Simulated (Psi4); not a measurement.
**Excited-state calculation of O$_{2}$ (charge −1)**

System: O$_{2}$ (superoxide), charge −1, multiplicity 2.
Method: TDHF/6-311G**, UHF, sfX2C (Psi4 1.11).

The geometry comes from this level: GFN2-xTB.

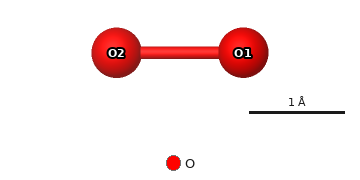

*The input geometry (ball-and-stick view, seen on its broad side; atoms are numbered from 1 in the order of the input).*

Bond lengths as drawn: O–O 1.34 Å.

**Input (o2.inp)**
```python
memory 1600 MB

molecule molecule1 {
  -1 2
  O      0.000000     0.000000     0.000000
  O      0.000000     0.000000     1.341480
  symmetry c1
}

set globals {
  basis 6-311G**
  reference uhf
  save_jk true
  relativistic x2c
}

from psi4.driver.procrouting.response.scf_response import tdscf_excitations
e_tot, wfn = energy('scf', return_wfn=True)
states = tdscf_excitations(wfn, states=3, tda=False)
```

Run on 1 thread of Intel Xeon (Granite Rapids), 64 GiB of memory available, shared host.

Run as:
```bash
psi4 -n 1 o2.inp o2.out
```

**Output**
```
Psi4 1.11 release

Relativistic analytic gradients are not implemented yet, re-routing to finite differences.

   => Loading Basis Set <=

    Name: 6-311G**
    Role: ORBITAL
    Keyword: BASIS

         ---------------------------------------------------------
                                   SCF
                              UHF Reference
                        1 Threads,   1525 MiB Core
         ---------------------------------------------------------

  ==> Geometry <==

    Molecular point group: c1
    Full point group: D_inf_h

    Geometry (in Angstrom), charge = -1, multiplicity = 2:

       Center              X                  Y                   Z               Mass
    ------------   -----------------  -----------------  -----------------  -----------------
         O            0.000000000000     0.000000000000    -0.670740000000    15.994914619570
         O            0.000000000000     0.000000000000     0.670740000000    15.994914619570

  Running in c1 symmetry.

  Rotational constants: A = ************  B =      1.17132  C =      1.17132 [cm^-1]
  Rotational constants: A = ************  B =  35115.33892  C =  35115.33892 [MHz]
  Nuclear repulsion =   25.246251515400900

  Charge       = -1
  Multiplicity = 2
  Electrons    = 17
  Nalpha       = 9
  Nbeta        = 8

  ==> Algorithm <==

  SCF Algorithm Type is DF.
  DIIS enabled.
  MOM disabled.
  Fractional occupation disabled.
  Guess Type is SAD.
  Energy threshold   = 1.00e-06
  Density threshold  = 1.00e-06
  Integral threshold = 1.00e-12

  ==> Primary Basis <==

  Basis Set: 6-311G**
    Blend: 6-311G**
    Number of shells: 16
    Number of basis functions: 36
    Number of Cartesian functions: 38
    Spherical Harmonics?: true
    Max angular momentum: 2

   => Loading Basis Set <=

    Name: (6-311G** AUX)
    Role: JKFIT
    Keyword: DF_BASIS_SCF

   => Loading Basis Set <=

    Name: (6-311G** AUX)
    Role: DECON
    Keyword: BASIS_RELATIVISTIC

  ==> Integral Setup <==

  DFHelper Memory: AOs need 0.002 GiB; user supplied 1.118 GiB.
  SCF_SUBTYPE=INCORE selected. In-core MEM_DF algorithm will be used.
  Using in-core AOs.

  ==> MemDFJK: Density-Fitted J/K Matrices <==

    J tasked:                   Yes
    K tasked:                   Yes
    wK tasked:                   No
    Memory [MiB]:              1144
    Algorithm:                 Core
    Schwarz Cutoff:           1E-12
    Mask sparsity (%):       0.0000
    Fitting Condition:        1E-10

   => Auxiliary Basis Set <=

  Basis Set: (6-311G** AUX)
    Blend: CC-PVTZ-JKFIT
    Number of shells: 50
    Number of basis functions: 158
    Number of Cartesian functions: 192
    Spherical Harmonics?: true
    Max angular momentum: 4

 OEINTS: Using relativistic (X2C) overlap, kinetic, and potential integrals.
         ------------------------------------------------------------
         Spin-Free X2C Integrals at the One-Electron Level (SFX2C-1e)
         ------------------------------------------------------------

  ==> X2C Options <==

    Computational Basis: 6-311G**
    X2C Basis: (6-311G** AUX)
    The X2C Hamiltonian will be computed in the X2C Basis

    Comparing only 36 out of 62 elements of H_Dirac

    The 1-norm of |H_X2C - H_Dirac| is: 73.950971409743

    WARNING: The X2C and Dirac Hamiltonians have substatially different eigenvalues!
             This is probably caused by the recontraction of the basis set.

  Minimum eigenvalue in the overlap matrix is 2.6046717278E-02.
  Reciprocal condition number of the overlap matrix is 8.1374688436E-03.
    Using symmetric orthogonalization.

  ==> Pre-Iterations <==

  SCF Guess: Superposition of Atomic Densities via on-the-fly atomic UHF (no occupation information).

   -------------------------
    Irrep   Nso     Nmo
   -------------------------
     A         36      36
   -------------------------
    Total      36      36
   -------------------------

  ==> Iterations <==

                           Total Energy        Delta E     RMS |[F,P]|

   @DF-UHF iter SAD:  -148.62565837377150   -1.48626e+02   0.00000e+00
   @DF-UHF iter   1:  -149.66374784412744   -1.03809e+00   8.78036e-03 ADIIS/DIIS
   @DF-UHF iter   2:  -149.70020285369191   -3.64550e-02   3.23154e-03 ADIIS/DIIS
   @DF-UHF iter   3:  -149.70457029432163   -4.36744e-03   8.05694e-04 ADIIS/DIIS
   @DF-UHF iter   4:  -149.70512814527501   -5.57851e-04   2.75567e-04 ADIIS/DIIS
   @DF-UHF iter   5:  -149.70522533452768   -9.71893e-05   8.75638e-05 DIIS
   @DF-UHF iter   6:  -149.70523652917285   -1.11946e-05   1.99770e-05 DIIS
   @DF-UHF iter   7:  -149.70523704283366   -5.13661e-07   3.96322e-06 DIIS
   @DF-UHF iter   8:  -149.70523706379788   -2.09642e-08   7.22448e-07 DIIS
  Energy and wave function converged.

  ==> Post-Iterations <==

   @Spin Contamination Metric:   1.795915667E-02
   @S^2 Expected:                7.500000000E-01
   @S^2 Observed:                7.679591567E-01
   @S   Expected:                5.000000000E-01
   @S   Observed:                5.000000000E-01

    Orbital Energies [Eh]
    ---------------------

    Alpha Occupied:

       1A    -20.280474     2A    -20.280094     3A     -1.148139
       4A     -0.774920     5A     -0.353553     6A     -0.302154
       7A     -0.275950     8A     -0.141475     9A     -0.084625

    Alpha Virtual:

      10A      0.689952    11A      1.256915    12A      1.290281
      13A      1.299960    14A      1.303875    15A      1.346905
      16A      1.377479    17A      1.460315    18A      1.841694
      19A      3.081458    20A      3.117809    21A      3.358753
      22A      3.405025    23A      3.416306    24A      3.561207
      25A      3.561209    26A      4.011373    27A      4.051018
      28A      4.519085    29A      5.487932    30A      5.504278
      31A      5.532707    32A      5.703717    33A      5.749140
      34A      6.653295    35A     50.875663    36A     50.955550

    Beta Occupied:

       1A    -20.254385     2A    -20.253829     3A     -1.074950
       4A     -0.670850     5A     -0.277842     6A     -0.251478
       7A     -0.112812     8A     -0.053556

    Beta Virtual:

       9A      0.456161    10A      0.725395    11A      1.302563
      12A      1.315421    13A      1.318563    14A      1.360430
      15A      1.388914    16A      1.450372    17A      1.470126
      18A      1.865757    19A      3.125453    20A      3.148409
      21A      3.401886    22A      3.471514    23A      3.475052
      24A      3.637699    25A      3.638107    26A      4.061284
      27A      4.082313    28A      4.543030    29A      5.515405
      30A      5.547581    31A      5.578434    32A      5.764481
      33A      5.792810    34A      6.669206    35A     50.891441
      36A     50.971216

    Final Occupation by Irrep:
              A
    DOCC [     8 ]
    SOCC [     1 ]
    NA   [     9 ]
    NB   [     8 ]

  @DF-UHF Final Energy:  -149.70523706379788

   => Energetics <=

    Nuclear Repulsion Energy =             25.2462515154008997
    One-Electron Energy =                -263.3118922646109468
    Two-Electron Energy =                  88.3604036854121802
    Total Energy =                       -149.7052370637978811

  UHF NO Occupations:
  HONO-2 :    7  A 1.9989544
  HONO-1 :    8  A 1.9927325
  HONO-0 :    9  A 1.0000000
  LUNO+0 :   10  A 0.0072675
  LUNO+1 :   11  A 0.0010456
  LUNO+2 :   12  A 0.0004036
  LUNO+3 :   13  A 0.0001267

Computation Completed

Properties will be evaluated at   0.000000,   0.000000,   0.000000 [a0]

Properties computed using the SCF density matrix

 Multipole Moments:

 ------------------------------------------------------------------------------------
     Multipole            Electronic (a.u.)      Nuclear  (a.u.)        Total (a.u.)
 ------------------------------------------------------------------------------------

 L = 1.  Multiply by 2.5417464519 to convert [e a0] to [Debye]
 Dipole X            :          0.0000000            0.0000000            0.0000000
 Dipole Y            :          0.0000000            0.0000000            0.0000000
 Dipole Z            :          0.0000000            0.0000000            0.0000000
 Magnitude           :                                                    0.0000000

 ------------------------------------------------------------------------------------

	total time  =          0 seconds =       0.00 minutes

******************************************************************************************
**********                               WARNING                                **********
**********       The names of excited state variables changed between 1.5       **********
**********     and 1.6. For a quick solution, remove the symmetry specifier     **********
**********   from the variable name. For full details, see 'Notes on Psivars'   **********
**********                        in the documentation.                         **********
******************************************************************************************

         ---------------------------------------------------------
                         TDSCF excitation energies
         ---------------------------------------------------------

  ==> Options <==

     Residual threshold  : 1.0000e-04
     Initial guess       : denominators
     Reference           : UHF
     Solver type         : RPA (Hamiltonian)

  ==> Requested Excitations <==

      3 singlet states with A symmetry

  ==> Seeking the lowest 3 singlet states with A symmetry

                        Generalized Hamiltonian Solver

  ==> Options <==

    Max number of iterations        = 60
    Eigenvector tolerance           = 1.0000e-04
    Max number of expansion vectors = 600

  => Iterations <=
                              Max[D[value]]     Max[|R|]   # vectors
  HamiltonianSolver iter   1:   2.13333e-01  4.94459e-01     12
  HamiltonianSolver iter   2:   7.13608e-02  1.85821e-01     18
  HamiltonianSolver iter   3:   6.35430e-03  5.52944e-02     24
  HamiltonianSolver iter   4:   7.57660e-04  1.95509e-02     30
  HamiltonianSolver iter   5:   4.44818e-05  4.58766e-03     36
  HamiltonianSolver iter   6:   1.99771e-06  8.31926e-04     42
  HamiltonianSolver iter   7:   2.94651e-08  1.35245e-04     46
  HamiltonianSolver iter   8:   8.74143e-10  4.75704e-05     48      Converged

******************************************************************************************
**********                               WARNING                                **********
**********  Length-gauge rotatory strengths are **NOT** gauge-origin invariant  **********
******************************************************************************************

                                    Excitation Energy         Total Energy        Oscillator Strength             Rotatory Strength
     #   Sym: GS->ES (Trans)        au              eV              au          au (length)    au (velocity)    au (length)    au (velocity)
    ---- -------------------- --------------- --------------- --------------- --------------- --------------- --------------- ---------------
     1        A->A (1 A)       0.00004         0.00100        -149.70520       0.0000          0.0000          0.0000         -0.0000
     2        A->A (1 A)       0.07947         2.16255        -149.62576       0.0652          0.0451          0.0000          0.0000
     3        A->A (1 A)       0.17243         4.69194        -149.53281       0.0000          0.0000         -0.0000         -0.0000

Contributing excitations and de-excitations
Only contributions with abs(coeff) > 1.00e-01 will be printed:

Excited State    1 (1 A):   0.00004 au   1242521.23 nm f = 0.0000
Alpha orbitals:
  Sums of squares: Xssq =  9.152767e-02; Yssq =  9.151818e-02; Xssq - Yssq =  9.487186e-06
      3a (a) ->  22a (a)   -0.109961 ( 1.209%)
      4a (a) ->  24a (a)   -0.126983 ( 1.612%)
      5a (a) ->  12a (a)    0.121490 ( 1.476%)
      6a (a) ->  11a (a)    0.121512 ( 1.477%)
      8a (a) ->  16a (a)    0.124985 ( 1.562%)
      9a (a) ->  15a (a)    0.124982 ( 1.562%)
      3a (a) <-  22a (a)   -0.109959 ( 1.209%)
      4a (a) <-  24a (a)   -0.126980 ( 1.612%)
      5a (a) <-  12a (a)    0.121482 ( 1.476%)
      6a (a) <-  11a (a)    0.121504 ( 1.476%)
      8a (a) <-  16a (a)    0.124977 ( 1.562%)
      9a (a) <-  15a (a)    0.124973 ( 1.562%)
Beta orbitals:
  Sums of squares: Xssq =  5.090625e+01; Yssq =  4.990626e+01; Xssq - Yssq =  9.999905e-01
      4a (b) ->  24a (b)    0.157837 ( 2.491%)
      5a (b) ->  14a (b)   -0.600572 (36.069%)
      5a (b) ->  20a (b)   -0.136503 ( 1.863%)
      7a (b) ->  11a (b)   -0.597423 (35.691%)
      7a (b) ->  19a (b)   -0.127858 ( 1.635%)
      8a (b) ->   9a (b)   -7.025572 (4935.867%)
      8a (b) ->  16a (b)   -0.862062 (74.315%)
      4a (b) <-  24a (b)    0.157817 ( 2.491%)
      5a (b) <-  14a (b)   -0.594963 (35.398%)
      5a (b) <-  20a (b)   -0.135246 ( 1.829%)
      7a (b) <-  11a (b)   -0.602841 (36.342%)
      7a (b) <-  19a (b)   -0.129022 ( 1.665%)
      8a (b) <-   9a (b)   -6.955100 (4837.342%)
      8a (b) <-  16a (b)   -0.853680 (72.877%)

Excited State    2 (1 A):   0.07947 au   573.33 nm f = 0.0652
Alpha orbitals:
  Sums of squares: Xssq =  1.194054e-01; Yssq =  7.229239e-02; Xssq - Yssq =  4.711298e-02
      7a (a) ->  10a (a)   -0.294079 ( 8.648%)
      7a (a) ->  13a (a)    0.106209 ( 1.128%)
      7a (a) <-  10a (a)   -0.219701 ( 4.827%)
Beta orbitals:
  Sums of squares: Xssq =  1.272395e+00; Yssq =  3.195083e-01; Xssq - Yssq =  9.528870e-01
      6a (b) ->  10a (b)   -0.135918 ( 1.847%)
      7a (b) ->   9a (b)   -1.110675 (123.360%)
      7a (b) ->  16a (b)   -0.129429 ( 1.675%)
      6a (b) <-  10a (b)   -0.106697 ( 1.138%)
      7a (b) <-   9a (b)   -0.544567 (29.655%)

Excited State    3 (1 A):   0.17243 au   264.25 nm f = 0.0000
Alpha orbitals:
  Sums of squares: Xssq =  4.981967e-03; Yssq =  1.651928e-03; Xssq - Yssq =  3.330039e-03
Beta orbitals:
  Sums of squares: Xssq =  1.071602e+00; Yssq =  7.493250e-02; Xssq - Yssq =  9.966700e-01
      6a (b) ->   9a (b)   -1.018401 (103.714%)
      6a (b) ->  16a (b)   -0.127293 ( 1.620%)
      7a (b) <-  10a (b)    0.245192 ( 6.012%)
      7a (b) <-  12a (b)   -0.105952 ( 1.123%)

******************************************************************************************
**********                               WARNING                                **********
**********       The names of excited state variables changed between 1.5       **********
**********     and 1.6. For a quick solution, remove the symmetry specifier     **********
**********   from the variable name. For full details, see 'Notes on Psivars'   **********
**********                        in the documentation.                         **********
******************************************************************************************

    Psi4 run time: 0:00:01.23
```

**Results in brief**

| quantity | value |
| --- | --- |
| outcome | converged |
| total energy | −149.705237 hartree |
| basis functions | 36 |
| ⟨S²⟩ | 0.768 |
| wall time | 2.1 s |
| peak memory | 0.19 GiB |
